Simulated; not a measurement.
# Te vacancy in CdTe: how the atoms around it move

A Te vacancy in CdTe, a crystal with space group F4̄3m: neutral, in a supercell of 35 atoms. The atoms were relaxed with r²SCAN.

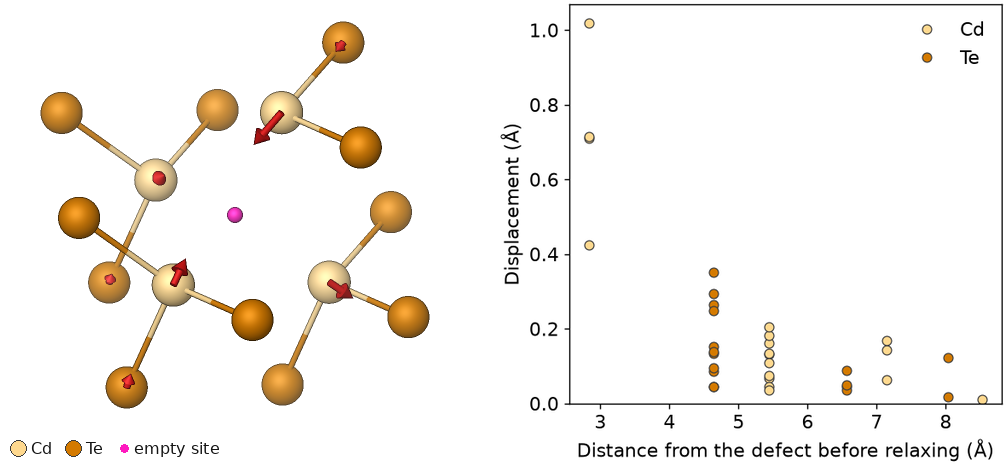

Left: the surroundings of the defect before relaxing, with arrows that show the displacements. Right: how far each atom moves.

The nearest neighbours of the empty site are four Cd. Some of them move toward it and others away: Cd from 2.84 Å to 1.89–3.55 Å. The largest displacement is 1.02 Å; beyond 4.6 Å, half the shortest distance between a defect and its periodic image, no atom moves by more than 0.21 Å.

Measured cost: 3.7 min on 8 threads of Arm Neoverse V2, shared host (relaxation of atoms, r2SCAN, Cd18Te17, 35 atoms, k-mesh 1×1×1, cutoff 500 eV).
